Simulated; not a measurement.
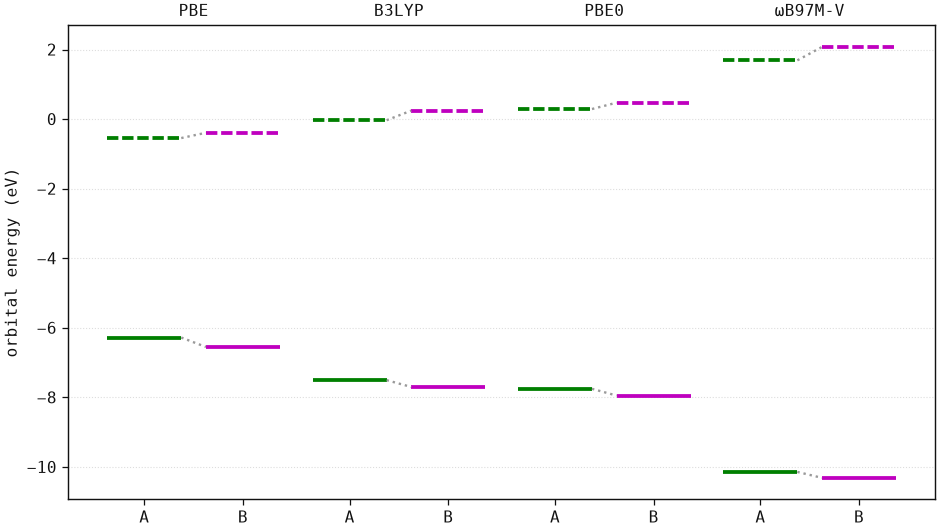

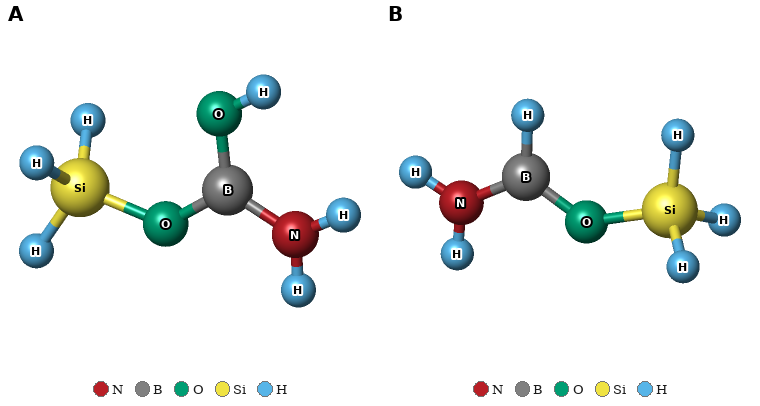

One change: A, BSiNH₆O₂ (SMILES NB(O)O[SiH3]), becomes B, BSiNH₆O (SMILES NBO[SiH3]). OH on B is replaced by H. HOMO (solid) and LUMO (dashed) computed in def2-TZVPP at PBE0-D4/def2-TZVP geometries, both minima by their frequencies, gas phase. Empty levels above zero depend strongly on the basis.

Q: What does the change do to HOMO and LUMO?

A: PBE: the HOMO falls by 0.27 eV, the LUMO rises by 0.15 eV, and the separation goes from 5.74 to 6.16 eV. B3LYP: the HOMO falls by 0.20 eV, the LUMO rises by 0.28 eV, and the separation goes from 7.47 to 7.94 eV. PBE0: the HOMO falls by 0.20 eV, the LUMO rises by 0.18 eV, and the separation goes from 8.04 to 8.42 eV. ωB97M-V: the HOMO falls by 0.17 eV, the LUMO rises by 0.39 eV, and the separation goes from 11.83 to 12.39 eV.

Q: Do the functionals agree on the effect?

A: They agree on the direction for both levels; the HOMO shift lies between −0.27 and −0.17 eV and the LUMO shift between 0.15 and 0.39 eV, while the separations themselves differ by up to 6.2 eV between functionals.

Note: one conformer of each flexible molecule.
